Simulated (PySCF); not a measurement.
## Excited-state calculation of C₂H₃F₃O

C₂H₃F₃O (2,2,2-trifluoroethanol), computed with TDDFT CAM-B3LYP/def2-SVPD, vertical, IEF-PCM methanol (non-equilibrium linear response), core orbitals frozen in the response (PySCF 2.14.0).

The geometry comes from this level: PBE0-D3(BJ)/def2-SVP. It belongs to a series of runs on one base structure; here: solvent methanol.

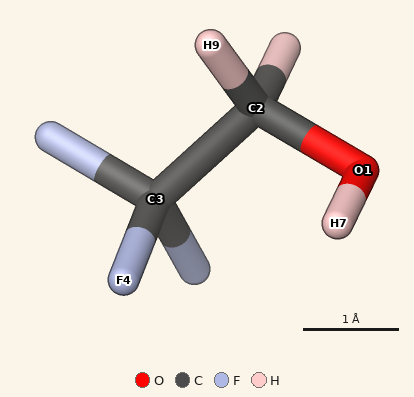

Fig. 1: The structure (stick view, seen at a tilt; atoms are numbered from 1 in the order of the input).

### Summary

| quantity | value |
| --- | --- |
| outcome | converged |
| total energy | −452.346839 hartree |
| HOMO | −10.28 eV |
| LUMO | 1.27 eV |
| dipole moment | 2.12 D |
| mean polarisability | 41.31 a.u. |
| lowest excitation | 7.94 eV |
| hardware | 1 CPU thread, shared host |
| wall time | 38 s |
| peak memory | 0.74 GiB |

### Input
```
{"job": {"kind": "uv", "xc": "CAM-B3LYP", "basis": "def2-SVPD", "solvent": "methanol", "nstates": 6, "ntriplets": 0}, "charge": 0, "multiplicity": 1}
O     -1.219296    -1.026951     0.211270
C     -0.457172     0.086741     0.534338
C      0.797524     0.177879    -0.307705
F      0.475082     0.192136    -1.612046
F      1.467971     1.299000    -0.040215
F      1.617090    -0.851282    -0.112894
H     -1.474275    -0.956120    -0.715884
H     -0.150598     0.004143     1.587221
H     -0.994309     1.047521     0.414361
```

The first line tells a small driver script what to run in PySCF; the rest is the geometry in Å.

Launched with:
```bash
OMP_NUM_THREADS=1 python <driver script> task.json out
```

### Log
```
coarse grid: 8376 points
cycle   1  E = -452.0954797661  dE =  1.001e+00  |g| = 1.008e+00  |ddm| = 3.404e+00
cycle   2  E = -452.0172643800  dE =  7.822e-02  |g| = 1.271e+00  |ddm| = 1.736e+00
cycle   3  E = -452.2793766335  dE = -2.621e-01  |g| = 5.392e-02  |ddm| = 9.324e-01
cycle   4  E = -452.2798269986  dE = -4.504e-04  |g| = 2.327e-02  |ddm| = 7.420e-02
cycle   5  E = -452.2799235713  dE = -9.657e-05  |g| = 7.094e-03  |ddm| = 2.513e-02
cycle   6  E = -452.2799318942  dE = -8.323e-06  |g| = 2.409e-03  |ddm| = 7.675e-03
final grid: 84552 points
cycle   7  E = -452.3468359158  dE = -2.774e-05  |g| = 3.825e-03  |ddm| = 3.923e-02
cycle   8  E = -452.3468350299  dE =  8.858e-07  |g| = 4.597e-03  |ddm| = 6.778e-03
cycle   9  E = -452.3468385650  dE = -3.535e-06  |g| = 2.052e-04  |ddm| = 3.189e-03
cycle  10  E = -452.3468385723  dE = -7.312e-09  |g| = 1.320e-04  |ddm| = 3.648e-04
cycle  11  E = -452.3468385762  dE = -3.855e-09  |g| = 2.331e-05  |ddm| = 1.563e-04
cycle  12  E = -452.3468385763  dE = -9.118e-11  |g| = 9.496e-06  |ddm| = 2.406e-05
```

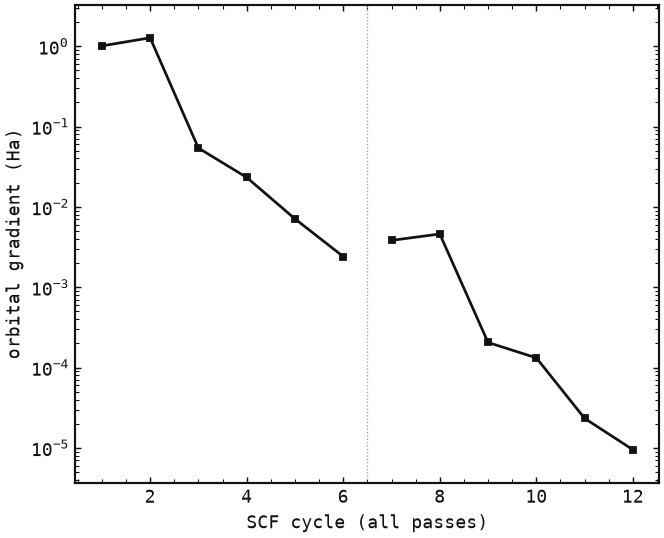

Fig. 2: Convergence of the self-consistent field: orbital gradient against the SCF cycle. The dotted line marks the change from a coarse to the final integration grid. The first 6 cycles use a coarse grid, the final grid takes over at cycle 7, and the field converges after 12 cycles in all.

```
converged SCF energy = -452.3468385763

Static polarisability (au): isotropic 41.315, principal 40.036 40.560 43.348

Singlet excitations
state   eV       nm        f      main configurations
  1   7.9434    156.1   0.00874   H->L 0.79, H->L+1 0.17
  2   9.2447    134.1   0.02948   H->L+1 0.57, H->L+2 0.25, H->L 0.11
  3   9.4667    131.0   0.01209   H-1->L 0.79, H-1->L+1 0.12
  4   9.5568    129.7   0.01466   H->L+3 0.44, H->L+2 0.25, H->L+1 0.09
  5   9.7545    127.1   0.05052   H->L+3 0.37, H->L+2 0.36
  6  10.3863    119.4   0.00072   H->L+4 0.68, H->L+6 0.09
```

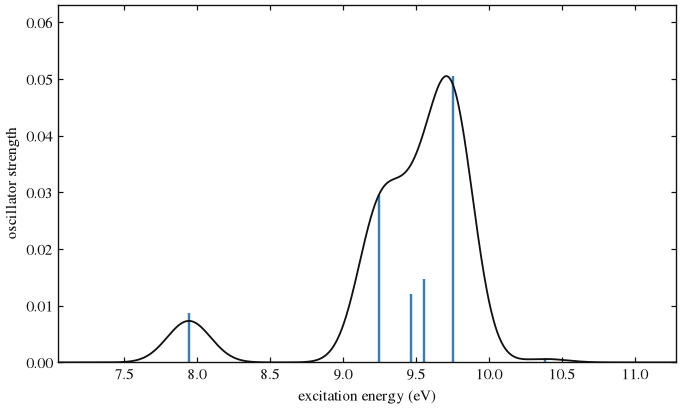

Fig. 3: Computed excitations as sticks (degenerate states added up, dark ones marked on the axis), with a Gaussian envelope of 0.35 eV full width at half maximum, scaled to the tallest. Of the 6 states the lowest lies at 7.94 eV (f = 0.009); the strongest line is at 9.75 eV, or 127 nm (f = 0.051).

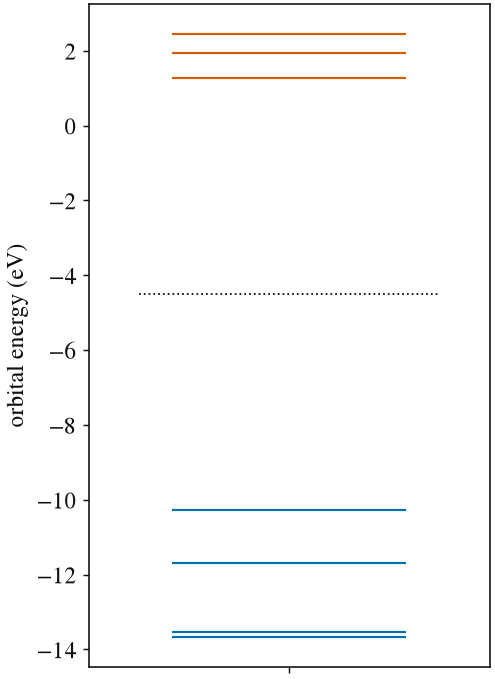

Fig. 4: Orbital energies near the frontier; the dotted line parts filled from empty levels, and levels within 0.02 eV of each other stand side by side. Highest filled −10.28 eV, lowest empty 1.27 eV, 11.55 eV apart.

Hardware used: one thread of Intel Xeon at 2.5 GHz. The machine was shared with other jobs.
